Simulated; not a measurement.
# Zr3TiC4: properties of a relaxed candidate, part 3 of 4

Aim: for this structure of Zr3TiC4, see whether it has a gap, which orbitals make up the states near it and how charge is shared, tighten the relaxation, test it by its phonons and repeat the electronic structure at other levels of theory.

DFT PBE, scalar-relativistic, plane waves, PAW. Earlier steps stand in the parts before.

### 5 Phonon dispersion

The input, input.yaml:

```yaml
crystal:
  lattice:
    - [3.2802806092, 0.0, 0.0]
    - [0.0, 3.2802806092, 0.0]
    - [0.0, 0.0, 9.2310257164]
  atoms:
    - { symbol: Zr, position: [0.0, 0.0, 0.242930727] }
    - { symbol: Zr, position: [0.5, 0.5, 0.5] }
    - { symbol: Zr, position: [0.0, 0.0, 0.757069273] }
    - { symbol: Ti, position: [0.5, 0.5, 0.0] }
    - { symbol: C, position: [0.0, 0.0, 0.0] }
    - { symbol: C, position: [0.5, 0.5, 0.2404158692] }
    - { symbol: C, position: [0.0, 0.0, 0.5] }
    - { symbol: C, position: [0.5, 0.5, 0.7595841308] }
basis:
  ecutwfc: 420
kpoints:
  mp_grid: { grid: [12, 12, 4] }
hamiltonian:
  xc: pbe
scf:
  occupations: { method: fermi_dirac, width: 0.15 }
output:
  eigenvalues: true
phonons:
  method: dfpt
  eigenvectors: true
  qmesh: [2, 2, 1]
  temperatures: { t_max: 1000, t_step: 100 }
  qpath:
    path:
      - [[0.0, 0.0, 0.0], [0.0, 0.5, 0.0], [0.5, 0.5, 0.0], [0.0, 0.0, 0.0], [0.0, 0.0, 0.5], [0.0, 0.5, 0.5], [0.5, 0.5, 0.5], [0.0, 0.0, 0.5]]
      - [[0.0, 0.5, 0.0], [0.0, 0.5, 0.5]]
      - [[0.5, 0.5, 0.0], [0.5, 0.5, 0.5]]
    npoints: 8
```

Started as:

```sh
$ dft run input.yaml --threads 4 --pin off --max-ram 8192MiB --backend cpu --events-out ev --progress --plain --runs-dir out
```

Output:

```text
Warning: RAYON_NUM_THREADS=4 ignored (pool sized by the plan → 4); use --threads N
band count auto-derived: 41 (N_el = 64.0; filled up to band 32; 40 by the electrons, moments and atoms)
Engine: dft, aarch64-unknown-linux-gnu
Pseudopotentials: kind: paw
Pseudopotential: Zr, paw, valence charge 12, recommended cutoff 420 eV (normal), Zr.paw
Pseudopotential: Ti, paw, valence charge 12, recommended cutoff 420 eV (normal), Ti.paw
Pseudopotential: C, paw, valence charge 4, recommended cutoff 420 eV (normal), C.paw
Functional definition: PBE
  parameter kappa = 0.804
  parameter beta = 0.06672455060314922
  exchange = pbe_x(kappa = kappa, mu = beta*pi^2/3)
  correlation = pbe_c(beta = beta)
Crystal: 8 atoms, lattice volume = 99.328 Å³
Basis set: ecut = 420 eV, 1959 PW (Γ), exchange–correlation on 48×48×128 points (8 copies of the dense FFT grid, shifted against one another)
Bands: 41, of which v1, the nominal top of the filled ones, is band 32 counted from 1 (31 counted from 0)
Symmetry: 16 space group operations
k-points: 84 of 576
Non-local potential: Zr, projectors of the file, l = 0: 3, l = 1: 2, l = 2: 2, l = 3: 2
Non-local potential: Ti, projectors of the file, l = 0: 3, l = 1: 2, l = 2: 3, l = 3: 1
Non-local potential: C, projectors of the file, l = 0: 2, l = 1: 2, l = 2: 1
PAW form: soft (Blöchl's): semilocal exchange-correlation on the pseudo side does not see the compensation charge
PAW one-centre angular grid: Zr, 590 points (default); XC on 64 Gauss nodes
PAW one-centre angular grid: Ti, 590 points (default); XC on 64 Gauss nodes
PAW one-centre angular grid: C, 110 points (default); XC on 64 Gauss nodes
Initial density: superposition of atomic densities (neutral atoms: chi_scale 0, normalization atom), corrected by the library's trained network
Initial wavefunctions: pseudopotential atomic-orbital guess
Functional: x = pbe(κ = 0.804, μ = 0.2195149727645171), c = pbe(β = 0.06672455060314922)
SCF iter   1: F=—  HF=-16061.363621 eV  |F-HF|=—  |Δ(HF+E_count)|=         —  Δρ=4.52e-3  dr2=8.45e-2  ethr=1.77e-3  ⟨swp⟩=4.2  Hψ=12795  notcnv=0
preconditioner: auto → Kerker (q_TF=auto, 2.536 Å⁻¹)  [metal: Δε(μ)=0.008 eV  Ē_g=6.954 eV  σ=0.150 eV  W_gap=0.01  n_scr=26 (ndim 8)  ℏωp=21.1 eV  f_vac=0.000  D(μ)=1.29/eV (n_scr^D=4)]
SCF iter   2: F=—  HF=-16061.358299 eV  |F-HF|=—  |Δ(HF+E_count)|=   5.32e-3  Δρ=2.42e-3  dr2=3.36e-2  ethr=1.32e-4  ⟨swp⟩=1.0  Hψ=4117  notcnv=0
SCF iter   3: F=—  HF=-16061.355531 eV  |F-HF|=—  |Δ(HF+E_count)|=   2.77e-3  Δρ=4.30e-4  dr2=1.85e-3  ethr=5.24e-5  ⟨swp⟩=1.2  Hψ=3489  notcnv=0
SCF iter   4: F=—  HF=-16061.355344 eV  |F-HF|=—  |Δ(HF+E_count)|=   1.87e-4  Δρ=1.93e-4  dr2=1.07e-4  ethr=2.89e-6  ⟨swp⟩=1.6  Hψ=3568  notcnv=0
SCF iter   5: F=—  HF=-16061.355329 eV  |F-HF|=—  |Δ(HF+E_count)|=   1.58e-5  Δρ=5.80e-5  dr2=7.73e-6  ethr=1.68e-7  ⟨swp⟩=2.1  Hψ=4225  notcnv=0
SCF iter   6: F=—  HF=-16061.355333 eV  |F-HF|=—  |Δ(HF+E_count)|=   4.79e-6  Δρ=1.67e-5  dr2=4.41e-7  ethr=1.21e-8  ⟨swp⟩=2.1  Hψ=4837  notcnv=0
SCF iter   7: F=—  HF=-16061.355331 eV  |F-HF|=—  |Δ(HF+E_count)|=   2.80e-6  Δρ=3.46e-6  dr2=1.05e-8  ethr=6.89e-10  ⟨swp⟩=2.5  Hψ=5384  notcnv=0
SCF iter   8: F=—  HF=-16061.355331 eV  |F-HF|=—  |Δ(HF+E_count)|=  8.80e-10  Δρ=7.20e-7  dr2=4.89e-10  ethr=1.64e-11  ⟨swp⟩=2.1  Hψ=5375  notcnv=0
SCF iter   9: F=—  HF=-16061.355331 eV  |F-HF|=—  |Δ(HF+E_count)|=  5.82e-11  Δρ=1.45e-7  dr2=1.90e-11  ethr=1.00e-12  ⟨swp⟩=2.1  Hψ=5009  notcnv=0
SCF iter  10: F=-16061.355331 eV  HF=-16061.355331 eV  |F-HF|=3.64e-12  |Δ(HF+E_count)|=  7.28e-12  Δρ=3.14e-8  dr2=1.61e-12  ethr=1.00e-12  ⟨swp⟩=5.1  Hψ=12850  notcnv=0
SCF 1 converged in 10 iterations: F = -16061.355331 eV  dr2 = 1.61e-12
phonons: the bands overlap, so this run is a metal and interpolates without the dipole-dipole term. If the crystal is really an insulator or semiconductor, its LO-TO splitting is missing
NSCF: frozen V_eff on 84 k-points
NSCF: frozen V_eff on 147 k-points
DFPT response loops at q = (0, 0, 0) (fractional): preconditioner auto → Kerker (q_TF=auto, 2.536 Å⁻¹) (partly filled bands, converged f_vac=0.000); β = 1.00, the filter's whole step (`scf.mixing.beta` (0.50) is not read by the response loops under this deck's `scf.mixing.preconditioner`; to damp them name `kerker` or `kerker_dos`, under which they read `scf.mixing.beta`, and type it under 1.00, their step now; both keys bind the ground state too); Broyden in place of MSR1
NSCF: frozen V_eff on 294 k-points
DFPT response loops at q = (0, -0.5, 0) (fractional): mixed as the last ones told, above
NSCF: frozen V_eff on 294 k-points
DFPT response loops at q = (-0.5, -0.5, 0) (fractional): mixed as the last ones told, above
SCF converged after 10 iterations
Free energy (F): -16061.355331 eV
Harris-Foulkes:  -16061.355331 eV  (|F-HF|=3.64e-12)
Internal energy: -16061.255626 eV  (E = F + TS)
E sigma→0 (E₀):  -16061.305478 eV
Entropy (-TS):   -0.099704 eV (-12.463 meV/atom)
Fermi energy:    14.628915 eV
--- Per-component energies (eV) ---
  E_band       = -269.429691
  E_kinetic    = 1628.157396
  E_local      = -2629.946804  (includes V_loc(G=0)·N_el)
  E_nonlocal   = 345.507700
  E_hartree    = 879.667864
  E_xc         = -781.114840
  E_vxc        = -941.598885  (∫ρ·V_xc dr)
  E_paw        = -10300.901805  (= ΣΔE_a)
  E_vpaw       = -430.885033  (= ΣTr[D̂ρ^β])
  E_aug_tail   = 0.000222  (compensation charges beyond the density's cutoff)
  E_ewald      = -5202.625360
  E_smearing   = -0.099704  (= −TS)
  E_closure    = 0.000000  (closes the sum)
  Σ components = -16061.355331   (vs F -16061.355331, Δ=0.00e0)
--- Band table (eV; the first three rows and the last of 84) ---
  k-point 0: bands = ["-42.2942", "-33.3919", "-33.2610", "-33.2423", "-18.4998", "-18.4998", "-18.4879", "-11.7732", "-11.4877", "-11.3398", "-11.3398", "-11.2213", "-11.1832", "-11.1832", "-11.1200", "-11.1200", "3.1353", "4.3190", "4.3705", "4.6863", "11.2621", "11.4085", "12.3149", "12.9185", "14.0160", "14.0700", "14.0806", "14.0806", "14.2264", "14.2264", "14.6889", "14.6889", "15.5956", "15.5959", "15.5959", "15.6823", "15.6823", "15.6910", "16.2272", "16.8651", "17.8774"]
  k-point 1: bands = ["-42.2942", "-33.3919", "-33.2609", "-33.2423", "-18.4998", "-18.4998", "-18.4879", "-11.7787", "-11.4738", "-11.3398", "-11.3398", "-11.2298", "-11.1830", "-11.1830", "-11.1201", "-11.1201", "3.2525", "4.0058", "4.4509", "4.7718", "11.2071", "12.0303", "12.0814", "12.9901", "13.5875", "14.1331", "14.1331", "14.2827", "14.2827", "14.5618", "14.5994", "14.6446", "14.6446", "15.0431", "15.0431", "15.4503", "16.2288", "16.3660", "16.3660", "17.7671", "17.8444"]
  k-point 2: bands = ["-42.2942", "-33.3919", "-33.2609", "-33.2424", "-18.4998", "-18.4998", "-18.4879", "-11.7839", "-11.4593", "-11.3398", "-11.3398", "-11.2392", "-11.1829", "-11.1829", "-11.1202", "-11.1202", "3.5389", "3.6147", "4.4856", "4.8113", "11.5213", "11.6184", "13.1428", "13.1672", "13.1994", "13.3028", "14.2010", "14.2010", "14.3773", "14.3773", "14.6111", "14.6111", "14.7270", "14.7270", "15.0410", "15.0926", "16.2305", "16.9063", "16.9063", "17.5959", "17.5959"]
  k-point 83: bands = ["-42.2750", "-33.2931", "-33.1801", "-33.1800", "-18.6040", "-18.6040", "-18.4628", "-11.8142", "-11.8142", "-11.6027", "-11.6027", "-11.4838", "-11.4838", "-11.4506", "-11.3672", "-11.3596", "4.6370", "4.6570", "4.6794", "5.2954", "11.5188", "11.5188", "12.5506", "12.5506", "12.5680", "12.5680", "12.6398", "12.6398", "12.9668", "13.0333", "13.1865", "13.2894", "15.7898", "15.7898", "15.9022", "15.9022", "17.3232", "18.1092", "18.2340", "18.5407", "18.5407"]
--- Phonons (Γ-DFPT): 12 representative perturbations + reference (Σ response iterations 40) ---
  ASR residual: 1.631e-3 → 0.000e0 eV/Å²; symmetrization residual: 4.194e-6 eV/Å²
  ASR residual per site (eV/Å²): 2.46e-4 2.78e-4 2.46e-4 1.63e-3 4.74e-5 4.62e-5 7.33e-5 4.62e-5
  Γ frequencies (cm⁻¹): 0.00 0.00 0.00 147.25 147.25 166.06 166.06 213.90 213.90 222.11 225.58 290.22 316.09 316.09 394.40 459.00 459.00 479.85 479.85 495.33 495.33 530.90 545.49 684.94
--- Phonons (arbitrary-q DFPT): 3 irreducible q on the 2×2×1 mesh ---
  q = [0.0000, 0.0000, 0.0000] (star 1, of the zone-centre solve; hermiticity 4.39e-7, symmetrization 6.05e-13): -0.00 -0.00 0.00 147.25 147.25 166.06 166.06 213.90 213.90 222.11 225.58 290.22 316.09 316.09 394.40 459.00 459.00 479.85 479.85 495.33 495.33 530.90 545.49 684.94
  q = [0.0000, -0.5000, 0.0000] (star 2, 18 solved perturbations on 147 of 576 k-point pairs; hermiticity 1.39e-7, symmetrization 1.26e-14): 168.83 181.65 182.58 186.24 190.51 193.18 198.45 237.75 290.31 290.86 341.19 352.02 401.93 439.83 446.53 494.31 545.10 555.95 563.00 569.74 604.85 655.77 660.83 712.80
  q = [-0.5000, -0.5000, 0.0000] (star 1, 12 solved perturbations in 1386 linear systems a pass and spin channel, the states on 147 of 576 k-point pairs; hermiticity 3.44e-7, symmetrization 8.43e-14): 175.92 175.92 206.19 207.56 234.78 234.78 250.27 250.27 255.38 268.87 268.87 296.16 401.90 416.12 416.12 477.11 518.53 518.53 537.60 542.42 542.42 554.73 554.73 680.94
  sum rule: each row above includes the acoustic sum rule's correction from the zone centre's row sums; it moved no ω² by more than (3.04 cm⁻¹)²
  mesh force constants: q→R imaginary residual 8.92e-18; ASR residual 1.631e-3 → 0.000e0 eV/Å²; symmetrization residual 7.105e-15 eV/Å²
  interpolated dispersion: 75 rows × 24 modes
  density of states and harmonic sums: on the 20×20×7 q-mesh, interpolated from the force constants of a 2×2×1 supercell (no non-analytic term)
  largest difference from the sums on the solved wave vectors: F 1.09e-1 eV, S 1.73e-4 and C_V 6.45e-5 eV/K
  zero-point energy: 0.554457 eV/cell   skipped modes (ω ≤ 0): 3   left out of the sums: 4.46e-5 of the cell's modes: C_V's classical limit lies that fraction below 3 k_B per atom; for a crystal, a wire or a layer, F and S can be off by more, and a phonons.interpolated_qmesh denser along its periods is the remedy for the sampling
```

Run time: 12 min. Hardware: 4 threads of Arm Neoverse V1, shared host; peak memory 2 GiB.

Frequencies at the path's corners, from the force constants of the 2×2×1 mesh (cm⁻¹):

```
point                                                                                      frequencies
    X  169 182 183 186 190 193 198 238 290 291 341 352 402 440 446 494 545 556 563 570 605 656 661 713
    M  176 176 206 208 235 235 250 250 255 269 269 296 402 416 416 477 518 518 538 542 542 555 555 681
    Z      76 76 95 95 127 142 192 192 209 209 257 290 316 316 424 458 458 483 483 484 493 493 577 674
    R  169 177 183 186 187 193 201 229 308 310 328 342 402 426 455 499 545 558 568 572 604 656 666 700
    A  177 177 206 215 232 232 252 252 255 269 269 291 402 418 418 499 514 514 538 544 544 556 556 665
```

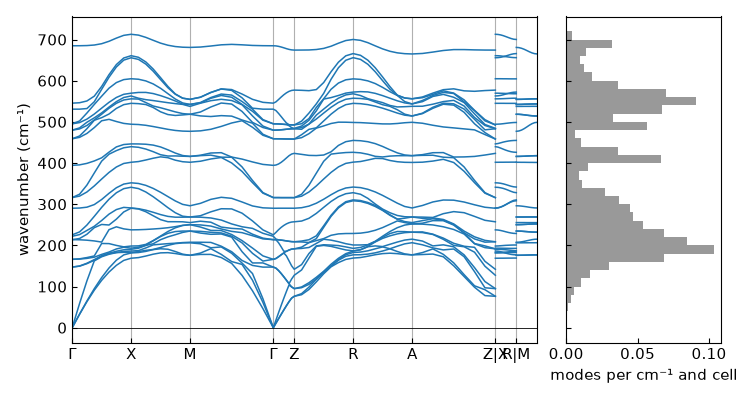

Phonon dispersion and density of states; imaginary frequencies are drawn below zero.

phthermo.tsv, divided by the number of atoms:

```csv
T (K),F_vib (meV),S (k_B),C_V (k_B)
0,69.3,0.00,0.00
100,68.5,0.35,0.77
200,61.9,1.21,1.74
300,47.9,2.02,2.27
400,27.3,2.72,2.54
500,1.3,3.30,2.69
600,-29.4,3.80,2.78
700,-64.0,4.23,2.83
800,-102.2,4.62,2.87
900,-143.4,4.96,2.90
1000,-187.5,5.26,2.92
```

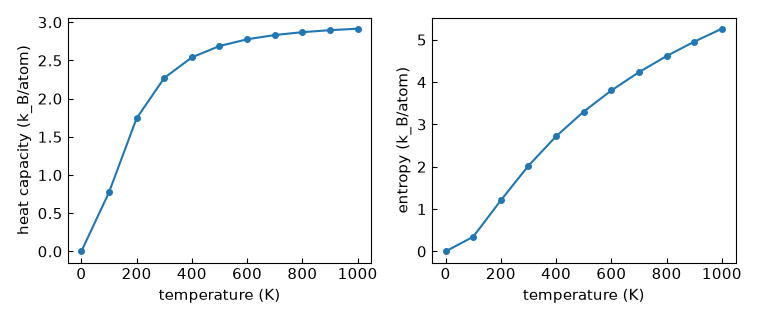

Harmonic heat capacity and entropy; the classical limit of the heat capacity is 3 k_B.

(Continued in part 4 of 4.)
